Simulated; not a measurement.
**Run report: C2H8OSi, geometry relaxation (part 2 of 3)**

C2H8OSi; RKS PBE0-D4/def2-TZVP. The geometry is a transition state displaced along its imaginary mode. The reaction was set up to form O2–H5 and to break O2–C3 and C4–H5 (atoms counted from 1 in the order of the input); sticks are drawn by distance alone.

Geometry of the input (Å):
```
Si 0.3332  0.8478  1.7793
O  0.7875  0.2953  0.2938
C  -0.3278  -1.1655  -0.8732
C  -0.3480  -0.3315  -1.8978
H  0.4393  0.4080  -0.5940
H  -1.1500  1.0395  1.8589
H  1.0005  2.1387  2.0361
H  0.6860  -0.1069  2.8872
H  0.4893  -1.8603  -0.6613
H  -1.1039  -1.1726  -0.0885
H  0.4071  -0.3932  -2.6665
H  -1.2134  0.3007  -2.0742
```

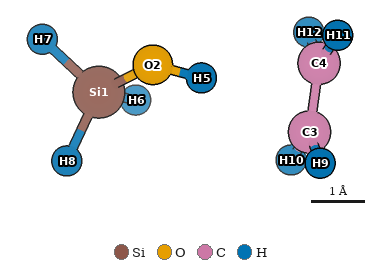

Fig. 1: The geometry at step 15 of the log (ball-and-stick view, seen on its broad side; atoms are numbered from 1 in the order of the input).

**Trajectory as extended XYZ, continued**
```
12
Properties=species:S:1:pos:R:3:forces:R:3 step=2 energy=-12122.50480
Si    0.3603    0.9504    1.8698   -0.0688  -0.3175  -0.4614
O     0.8888    0.3668    0.4316    0.4272   0.4581   0.0767
C    -0.3722   -1.2472   -0.9587   -0.6656  -0.7778  -0.3225
C    -0.4135   -0.4194   -1.9963   -0.0084   0.0571  -0.2097
H     0.4905    0.3848   -0.4696    0.2195   0.1941   1.2628
H    -1.1296    1.0880    1.8919    0.0855   0.0881   0.0003
H     1.0022    2.2532    2.1564   -0.0362   0.1229   0.1192
H     0.7361   -0.0470    2.9132    0.0237   0.1328  -0.0494
H     0.4360   -1.9523   -0.7864    0.0187   0.1498  -0.1480
H    -1.1754   -1.2971   -0.2203    0.1401   0.1369  -0.2139
H     0.4056   -0.3750   -2.7151   -0.2283  -0.0402   0.0452
H    -1.2287    0.2946   -2.1166    0.0927  -0.2043  -0.0993
12
Properties=species:S:1:pos:R:3:forces:R:3 step=4 energy=-12122.90026
Si    0.4635    1.0125    1.9647   -0.1567   0.2595   0.2968
O     1.2066    0.4751    0.6136   -0.1243  -0.0909  -0.5861
C    -0.5222   -1.3249   -1.1060    0.0602  -0.5354   0.0655
C    -0.4905   -0.4522   -2.0959   -0.0502   0.5839  -0.2555
H     0.6572    0.2810   -0.1667    0.2605   0.0568   0.4193
H    -1.0278    0.9903    1.8273    0.1195  -0.0528  -0.0240
H     0.8676    2.4190    2.2716   -0.0170  -0.1317  -0.0374
H     0.8645    0.1512    3.1071   -0.0267   0.0102   0.0141
H     0.3118   -2.0025   -0.9280   -0.1189   0.1128   0.0545
H    -1.3900   -1.4360   -0.4645    0.0173   0.0305   0.0148
H     0.3843   -0.3381   -2.7334   -0.1221  -0.0836   0.0197
H    -1.3249    0.2244   -2.2901    0.1583  -0.1592   0.0182
12
Properties=species:S:1:pos:R:3:forces:R:3 step=5 energy=-12122.92769
Si    0.4687    1.0587    2.0003    0.0434  -0.0837  -0.0916
O     1.2712    0.5502    0.6577    0.0102   0.0622   0.0422
C    -0.5552   -1.3887   -1.1732    0.0161  -0.0232   0.0451
C    -0.4961   -0.4423   -2.0999   -0.0237   0.0177  -0.0302
H     0.7490    0.2531   -0.0946   -0.0358  -0.0376   0.0124
H    -1.0029    0.9445    1.8055   -0.0323   0.0002   0.0051
H     0.8078    2.4723    2.2954    0.0095   0.0469   0.0017
H     0.8690    0.2272    3.1641   -0.0056  -0.0021   0.0187
H     0.2325   -2.1289   -1.0612   -0.0528   0.0425  -0.0148
H    -1.3944   -1.4609   -0.4879    0.0246  -0.0053  -0.0185
H     0.3394   -0.3771   -2.7898   -0.0216   0.0218   0.0130
H    -1.2890    0.2919   -2.2166    0.0678  -0.0393   0.0169
12
Properties=species:S:1:pos:R:3:forces:R:3 step=6 energy=-12122.93142
Si    0.4629    1.0589    1.9784    0.0226   0.0923   0.0798
O     1.2840    0.5670    0.6450   -0.0465  -0.0211  -0.0724
C    -0.5633   -1.4032   -1.1770    0.0207   0.0083  -0.0443
C    -0.4820   -0.4249   -2.0669    0.0063   0.0177   0.0043
H     0.7593    0.2015   -0.0764    0.0280  -0.0345  -0.0125
H    -1.0092    0.9180    1.7901    0.0057  -0.0322  -0.0206
H     0.7697    2.4874    2.2510   -0.0016  -0.0049   0.0094
H     0.8775    0.2583    3.1601   -0.0159  -0.0108   0.0007
H     0.1929   -2.1749   -1.1185    0.0572  -0.0813   0.0281
H    -1.3916   -1.4744   -0.4830   -0.0472   0.0014   0.0450
H     0.3408   -0.3567   -2.7688    0.0402  -0.0135  -0.0146
H    -1.2412    0.3430   -2.1343   -0.0695   0.0785  -0.0030
12
Properties=species:S:1:pos:R:3:forces:R:3 step=7 energy=-12122.87546 accepted=F
Si    0.4785    1.1020    1.9704   -0.2979  -0.5648  -0.3856
O     1.2579    0.5973    0.6096    0.3143   0.2941   0.2218
C    -0.5582   -1.4218   -1.1818   -0.3314   0.4838  -0.0432
C    -0.4795   -0.3970   -2.0468    0.1267  -0.7432   0.4363
H     0.7739    0.1377   -0.0850   -0.1386   0.0516   0.1027
H    -0.9769    0.8730    1.7416   -0.0872   0.2008   0.1070
H     0.7462    2.5309    2.2864    0.0687  -0.0859  -0.1015
H     0.8516    0.2482    3.1292    0.1338   0.1140   0.0504
H     0.1721   -2.2401   -1.1246   -0.2173   0.4432  -0.2080
H    -1.3863   -1.4813   -0.4612    0.3297   0.0214  -0.3027
H     0.3469   -0.3540   -2.7567   -0.1876   0.1273   0.0636
H    -1.2261    0.4050   -2.0811    0.2869  -0.3423   0.0590
12
Properties=species:S:1:pos:R:3:forces:R:3 step=9 energy=-12122.93534
Si    0.4564    1.0726    1.9547   -0.0276   0.0085   0.0091
O     1.2784    0.6012    0.6136   -0.0886  -0.0723  -0.1337
C    -0.5691   -1.4247   -1.1817    0.0117   0.0613  -0.0890
C    -0.4623   -0.4016   -2.0224   -0.0264  -0.0786   0.0888
H     0.7726    0.1396   -0.0702    0.1010   0.0703   0.1158
H    -1.0111    0.8860    1.7646    0.0033   0.0031  -0.0016
H     0.7313    2.5084    2.2208    0.0072  -0.0179   0.0050
H     0.8790    0.2798    3.1402    0.0050   0.0085  -0.0031
H     0.1471   -2.2423   -1.1804   -0.0422   0.0680  -0.0070
H    -1.3856   -1.4890   -0.4700    0.0097  -0.0033   0.0074
H     0.3478   -0.3406   -2.7411    0.0019   0.0104  -0.0023
H    -1.1843    0.4106   -2.0284    0.0450  -0.0581   0.0107
12
Properties=species:S:1:pos:R:3:forces:R:3 step=10 energy=-12122.93606
Si    0.4510    1.0725    1.9410    0.0084   0.0140   0.0347
O     1.2815    0.6052    0.6035   -0.0640  -0.0358  -0.0780
C    -0.5761   -1.4322   -1.1836    0.0587   0.0809  -0.0032
C    -0.4583   -0.3954   -2.0042   -0.0291  -0.0494   0.0375
H     0.7834    0.1284   -0.0734    0.0620   0.0375   0.0582
H    -1.0154    0.8799    1.7478    0.0085   0.0046  -0.0059
H     0.7244    2.5077    2.2116   -0.0055  -0.0123  -0.0096
H     0.8764    0.2848    3.1289   -0.0076  -0.0050  -0.0018
H     0.1386   -2.2499   -1.1904   -0.0428   0.0241  -0.0206
H    -1.3862   -1.4962   -0.4648   -0.0142  -0.0203  -0.0127
H     0.3529   -0.3278   -2.7212   -0.0026   0.0021  -0.0045
H    -1.1721    0.4231   -1.9953    0.0282  -0.0405   0.0060
12
Properties=species:S:1:pos:R:3:forces:R:3 step=11 energy=-12122.93845
Si    0.4412    1.0872    1.9354   -0.0068   0.0007   0.0061
O     1.2573    0.6795    0.5710    0.0325   0.0091  -0.0149
C    -0.5667   -1.4472   -1.1794   -0.0107  -0.0117   0.0081
C    -0.4532   -0.4059   -1.9921    0.0131   0.0131   0.0020
H     0.7977    0.1229   -0.0680   -0.0015  -0.0013  -0.0112
H    -1.0279    0.9342    1.7333   -0.0115   0.0046   0.0120
H     0.7512    2.5015    2.2602    0.0015   0.0010   0.0054
H     0.8456    0.2368    3.0878   -0.0102  -0.0034  -0.0016
H     0.1260   -2.2807   -1.2227    0.0035  -0.0086  -0.0004
H    -1.3623   -1.5103   -0.4444    0.0004  -0.0011  -0.0014
H     0.3395   -0.3439   -2.7301   -0.0082   0.0008  -0.0001
H    -1.1483    0.4259   -1.9511   -0.0023  -0.0030  -0.0041
12
Properties=species:S:1:pos:R:3:forces:R:3 step=12 energy=-12122.93905
Si    0.4403    1.0897    1.9278   -0.0025   0.0022   0.0222
O     1.2694    0.6998    0.5655   -0.0031  -0.0038  -0.0335
C    -0.5712   -1.4571   -1.1768   -0.0028   0.0036   0.0066
C    -0.4508   -0.4069   -1.9773   -0.0199  -0.0105  -0.0259
H     0.8162    0.1470   -0.0824    0.0104   0.0057   0.0217
H    -1.0285    0.9434    1.7164   -0.0023   0.0074  -0.0049
H     0.7526    2.4981    2.2766   -0.0009  -0.0036  -0.0017
H     0.8299    0.2226    3.0730   -0.0027  -0.0066  -0.0057
H     0.1165   -2.2945   -1.2292    0.0032   0.0007   0.0042
H    -1.3683   -1.5240   -0.4434    0.0067   0.0004  -0.0011
H     0.3393   -0.3435   -2.7179    0.0027   0.0054   0.0080
H    -1.1455    0.4253   -1.9325    0.0112  -0.0009   0.0102
12
Properties=species:S:1:pos:R:3:forces:R:3 step=14 energy=-12122.91199 accepted=F
Si    0.4164    1.1225    1.9107    0.1185   0.0245  -0.0203
O     1.2179    0.8879    0.4851   -0.4950  -0.9560  -0.4128
C    -0.5517   -1.4947   -1.1631   -0.0309  -0.2831   0.1057
C    -0.4432   -0.4370   -1.9494    0.0438   0.2131  -0.1508
H     0.8619    0.1560   -0.0821    0.4316   0.9543   0.6645
H    -1.0596    1.0864    1.6734    0.0623   0.0117   0.0861
H     0.8253    2.4717    2.4131   -0.0754  -0.2413  -0.0702
H     0.7421    0.0864    2.9588   -0.0514   0.2141  -0.2639
H     0.0959   -2.3592   -1.2845   -0.0356   0.0558   0.0485
H    -1.3113   -1.5553   -0.3876    0.0692   0.0154  -0.0340
H     0.3060   -0.3855   -2.7362   -0.0773   0.0112   0.0753
H    -1.0998    0.4208   -1.8384    0.0401  -0.0197  -0.0281
12
Properties=species:S:1:pos:R:3:forces:R:3 step=15 energy=-12122.94145
Si    0.4287    1.0937    1.9141   -0.0010   0.0125   0.0209
O     1.2563    0.7627    0.5351    0.0001  -0.0015  -0.0120
C    -0.5566   -1.4630   -1.1586    0.0033   0.0017   0.0006
C    -0.4547   -0.4194   -1.9701   -0.0034  -0.0022   0.0032
H     0.8344    0.1641   -0.0923    0.0044   0.0002  -0.0075
H    -1.0429    1.0100    1.6890   -0.0039   0.0028  -0.0053
H     0.7888    2.4696    2.3348    0.0032  -0.0009   0.0063
H     0.7769    0.1509    3.0124   -0.0030  -0.0061  -0.0042
H     0.1278   -2.3020   -1.2218    0.0058  -0.0045   0.0026
H    -1.3344   -1.5223   -0.4045   -0.0047  -0.0023  -0.0005
H     0.3197   -0.3605   -2.7274   -0.0023  -0.0016  -0.0054
H    -1.1439    0.4162   -1.9109    0.0015   0.0018   0.0013
12
Properties=species:S:1:pos:R:3:forces:R:3 step=16 energy=-12122.94276
Si    0.4200    1.0988    1.9039    0.0188   0.0194   0.0353
O     1.2484    0.8183    0.5121   -0.0510  -0.0475   0.0028
C    -0.5429   -1.4696   -1.1418   -0.0107  -0.0009  -0.0268
C    -0.4573   -0.4314   -1.9624   -0.0032  -0.0150   0.0092
H     0.8494    0.1918   -0.1052    0.0344   0.0472   0.0247
H    -1.0535    1.0729    1.6636    0.0321   0.0058   0.0117
H     0.8245    2.4431    2.3926   -0.0186  -0.0690  -0.0138
H     0.7269    0.0864    2.9587   -0.0168   0.0508  -0.0634
H     0.1394   -2.3097   -1.2138    0.0052  -0.0021   0.0045
H    -1.3100   -1.5271   -0.3763    0.0127   0.0085   0.0075
H     0.3001   -0.3783   -2.7375   -0.0013   0.0019   0.0126
H    -1.1450    0.4047   -1.8939   -0.0018   0.0007  -0.0045
12
Properties=species:S:1:pos:R:3:forces:R:3 step=17 energy=-12122.94332
Si    0.4163    1.1000    1.8992    0.0280   0.0165   0.0387
O     1.2482    0.8371    0.5053   -0.0664  -0.0535   0.0025
C    -0.5393   -1.4749   -1.1370    0.0310   0.0340   0.0276
C    -0.4602   -0.4378   -1.9599   -0.0135  -0.0212  -0.0048
H     0.8522    0.2127   -0.1165    0.0421   0.0526   0.0345
H    -1.0564    1.1046    1.6507    0.0395   0.0059   0.0150
H     0.8426    2.4258    2.4207   -0.0250  -0.0783  -0.0240
H     0.7003    0.0584    2.9327   -0.0201   0.0594  -0.0704
H     0.1472   -2.3117   -1.2081   -0.0017  -0.0040  -0.0002
H    -1.2932   -1.5256   -0.3576   -0.0074  -0.0117  -0.0272
H     0.2940   -0.3838   -2.7381   -0.0144  -0.0071   0.0031
H    -1.1516    0.3952   -1.8917    0.0080   0.0072   0.0052
12
Properties=species:S:1:pos:R:3:forces:R:3 step=19 energy=-12122.94530
Si    0.4086    1.0983    1.8856    0.0102   0.0075   0.0469
O     1.2525    0.8671    0.4937   -0.0390   0.0031   0.0274
C    -0.5150   -1.4725   -1.1091    0.0061   0.0368   0.0089
C    -0.4741   -0.4527   -1.9567    0.0012  -0.0279   0.0226
H     0.8591    0.2617   -0.1464    0.0179   0.0059   0.0071
H    -1.0584    1.1930    1.6167    0.0545   0.0014   0.0171
H     0.8912    2.3704    2.4869   -0.0259  -0.0853  -0.0410
H     0.6203   -0.0133    2.8622   -0.0193   0.0668  -0.0581
H     0.1926   -2.2930   -1.1692   -0.0208   0.0004  -0.0145
H    -1.2611   -1.5275   -0.3217    0.0259   0.0047  -0.0206
H     0.2639   -0.4005   -2.7504   -0.0004   0.0007   0.0149
H    -1.1795    0.3691   -1.8918   -0.0104  -0.0141  -0.0109
12
Properties=species:S:1:pos:R:3:forces:R:3 step=20 energy=-12122.94621
Si    0.4026    1.0957    1.8777   -0.0278   0.0130   0.0706
O     1.2525    0.8824    0.4879    0.0021   0.0313   0.0343
C    -0.4913   -1.4634   -1.0866   -0.0033   0.0476  -0.0622
C    -0.4864   -0.4617   -1.9582   -0.0165  -0.0753   0.0470
H     0.8649    0.2833   -0.1603   -0.0057  -0.0180  -0.0199
H    -1.0578    1.2631    1.5990    0.0811  -0.0072   0.0253
H     0.9313    2.3242    2.5304   -0.0322  -0.0965  -0.0496
H     0.5560   -0.0617    2.8124   -0.0184   0.0821  -0.0590
H     0.2306   -2.2728   -1.1414   -0.0137   0.0443   0.0021
H    -1.2272   -1.5201   -0.2902    0.0139   0.0043  -0.0186
H     0.2425   -0.4080   -2.7603   -0.0060  -0.0064   0.0116
H    -1.2178    0.3391   -1.9105    0.0265  -0.0194   0.0185
12
Properties=species:S:1:pos:R:3:forces:R:3 step=21 energy=-12122.94690
Si    0.4008    1.0977    1.8780   -0.0262   0.0127   0.0738
O     1.2505    0.8893    0.4877   -0.0046   0.0168   0.0120
C    -0.4869   -1.4668   -1.0866    0.0058   0.0411  -0.0463
C    -0.4919   -0.4697   -1.9627    0.0211  -0.0207   0.0706
H     0.8616    0.2951   -0.1646    0.0010  -0.0145  -0.0105
H    -1.0564    1.2878    1.6013    0.0703  -0.0045   0.0179
H     0.9471    2.3098    2.5441   -0.0304  -0.0759  -0.0420
H     0.5359   -0.0701    2.8010   -0.0126   0.0655  -0.0532
H     0.2423   -2.2694   -1.1384   -0.0207   0.0238  -0.0094
H    -1.2181   -1.5237   -0.2865    0.0051   0.0024  -0.0077
H     0.2361   -0.4130   -2.7652   -0.0123  -0.0110   0.0001
H    -1.2207    0.3331   -1.9083    0.0034  -0.0357  -0.0055
12
Properties=species:S:1:pos:R:3:forces:R:3 step=22 energy=-12122.94779
Si    0.3982    1.1009    1.8787   -0.0126   0.0108   0.0495
O     1.2457    0.8962    0.4868   -0.0153  -0.0052  -0.0138
C    -0.4792   -1.4703   -1.0865    0.0238   0.0129   0.0061
C    -0.4920   -0.4738   -1.9612   -0.0162  -0.0022  -0.0092
H     0.8549    0.3063   -0.1690    0.0129  -0.0017   0.0089
H    -1.0533    1.3217    1.6070    0.0354   0.0017   0.0048
H     0.9682    2.2911    2.5584   -0.0180  -0.0343  -0.0194
H     0.5088   -0.0781    2.7869   -0.0031   0.0275  -0.0317
H     0.2567   -2.2659   -1.1386   -0.0169  -0.0031  -0.0143
H    -1.2072   -1.5315   -0.2844   -0.0008   0.0035   0.0105
H     0.2266   -0.4189   -2.7721    0.0089   0.0095   0.0144
H    -1.2275    0.3223   -1.9063    0.0019  -0.0193  -0.0058
12
Properties=species:S:1:pos:R:3:forces:R:3 step=24 energy=-12122.94913
Si    0.3879    1.1112    1.8728   -0.0305   0.0198   0.0437
O     1.2321    0.9182    0.4779    0.0042  -0.0202  -0.0375
C    -0.4428   -1.4748   -1.0718    0.0021  -0.0089  -0.0160
C    -0.5104   -0.4926   -1.9598   -0.0095   0.0172  -0.0011
H     0.8477    0.3275   -0.1814    0.0056   0.0177   0.0280
H    -1.0388    1.4678    1.6061    0.0573  -0.0130   0.0196
H     1.0490    2.2127    2.6181   -0.0337  -0.0504  -0.0222
H     0.3925   -0.1259    2.7097   -0.0035   0.0500  -0.0318
H     0.3234   -2.2407   -1.1265    0.0041   0.0048   0.0050
H    -1.1583   -1.5580   -0.2607   -0.0093  -0.0028   0.0102
H     0.2007   -0.4136   -2.7754   -0.0090   0.0014   0.0010
H    -1.2830    0.2683   -1.9093    0.0222  -0.0157   0.0011
12
Properties=species:S:1:pos:R:3:forces:R:3 step=25 energy=-12122.94954
Si    0.3875    1.1145    1.8728   -0.0201   0.0091   0.0213
O     1.2301    0.9198    0.4770    0.0042  -0.0132  -0.0313
C    -0.4408   -1.4793   -1.0737    0.0041  -0.0043  -0.0060
C    -0.5112   -0.4945   -1.9586   -0.0086   0.0180  -0.0017
H     0.8438    0.3302   -0.1820    0.0042   0.0130   0.0243
H    -1.0348    1.4836    1.6096    0.0287  -0.0046   0.0097
H     1.0565    2.2055    2.6230   -0.0160  -0.0242  -0.0098
H     0.3815   -0.1247    2.7034   -0.0015   0.0224  -0.0145
H     0.3285   -2.2420   -1.1302    0.0034   0.0017   0.0045
H    -1.1555   -1.5666   -0.2622   -0.0076  -0.0049   0.0038
H     0.2001   -0.4104   -2.7735   -0.0092   0.0000  -0.0005
H    -1.2859    0.2638   -1.9057    0.0186  -0.0130   0.0003
12
Properties=species:S:1:pos:R:3:forces:R:3 step=26 energy=-12122.95005
Si    0.3842    1.1245    1.8714   -0.0151   0.0043   0.0142
O     1.2230    0.9283    0.4733    0.0083   0.0001  -0.0153
C    -0.4264   -1.4899   -1.0743   -0.0067  -0.0045  -0.0097
C    -0.5172   -0.5027   -1.9550   -0.0051   0.0109   0.0067
H     0.8342    0.3404   -0.1854   -0.0031   0.0035   0.0147
H    -1.0217    1.5552    1.6166    0.0229  -0.0057   0.0057
H     1.0925    2.1708    2.6477   -0.0113  -0.0179  -0.0105
H     0.3285   -0.1327    2.6719   -0.0022   0.0167  -0.0088
H     0.3575   -2.2374   -1.1353   -0.0044   0.0052   0.0045
H    -1.1396   -1.5957   -0.2629    0.0099   0.0014  -0.0034
H     0.1903   -0.4023   -2.7716   -0.0077   0.0021   0.0057
H    -1.3052    0.2414   -1.8967    0.0144  -0.0160  -0.0037
12
Properties=species:S:1:pos:R:3:forces:R:3 step=27 energy=-12122.95021
Si    0.3801    1.1383    1.8699   -0.0180   0.0069   0.0288
O     1.2144    0.9335    0.4701    0.0117   0.0139   0.0113
C    -0.4083   -1.5049   -1.0785    0.0096   0.0186   0.0046
C    -0.5255   -0.5109   -1.9490   -0.0203  -0.0231  -0.0028
H     0.8217    0.3449   -0.1850   -0.0135  -0.0068  -0.0037
H    -1.0017    1.6502    1.6240    0.0499  -0.0197   0.0107
H     1.1401    2.1271    2.6753   -0.0289  -0.0375  -0.0277
H     0.2563   -0.1374    2.6361   -0.0021   0.0439  -0.0194
H     0.3972   -2.2295   -1.1461   -0.0209   0.0177   0.0047
H    -1.1158   -1.6357   -0.2651    0.0166  -0.0040  -0.0279
H     0.1778   -0.3838   -2.7658   -0.0122   0.0007   0.0158
H    -1.3364    0.2081   -1.8861    0.0281  -0.0108   0.0056
```

The PBE0-D4/def2-TZVP run behind this (12 atoms in its input) needed 1.9 min on 4 threads of Arm Neoverse V1. The command was `dft run in.yaml --threads 4 --pin off --events-out ev --progress --plain --max-ram 9574MiB`. The host was shared with other jobs. The program was a development build.
